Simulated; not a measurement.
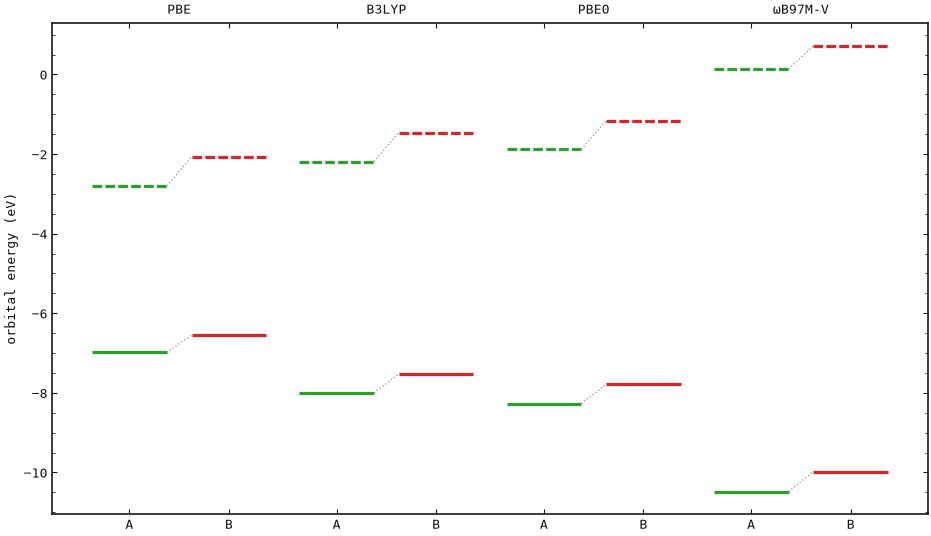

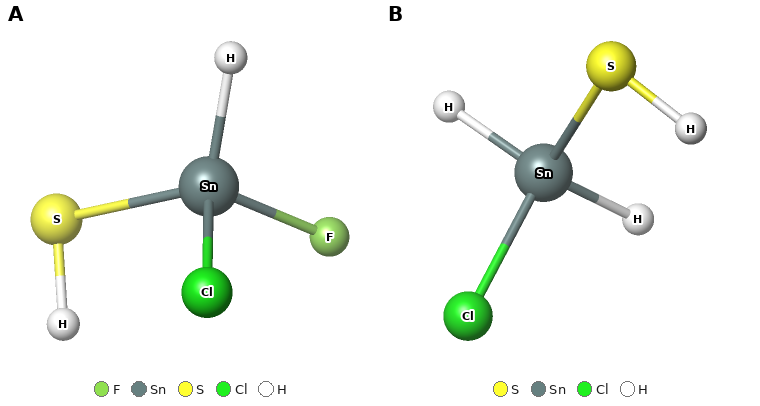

One change: A, SnH₂SClF (SMILES [F][Sn@@H]([SH])[Cl]), becomes B, SnH₃SCl (SMILES [SH][SnH2][Cl]). F on Sn is replaced by H. HOMO (solid) and LUMO (dashed) computed in def2-TZVPP at PBE0-D4/def2-TZVP geometries, both minima by their frequencies, gas phase. Empty levels above zero depend strongly on the basis.

> What does the change do to HOMO and LUMO?

PBE: the HOMO rises by 0.43 eV, the LUMO rises by 0.73 eV, and the separation goes from 4.18 to 4.48 eV. B3LYP: the HOMO rises by 0.47 eV, the LUMO rises by 0.73 eV, and the separation goes from 5.82 to 6.07 eV. PBE0: the HOMO rises by 0.48 eV, the LUMO rises by 0.72 eV, and the separation goes from 6.39 to 6.63 eV. ωB97M-V: the HOMO rises by 0.50 eV, the LUMO rises by 0.59 eV, and the separation goes from 10.61 to 10.70 eV.

> Do the functionals agree on the effect?

They agree on the direction for both levels; the HOMO shift lies between 0.43 and 0.50 eV and the LUMO shift between 0.59 and 0.73 eV, while the separations themselves differ by up to 6.4 eV between functionals.

Caveats: core potentials past krypton; spin-orbit coupling is left out, and with Sn it can shift these values.
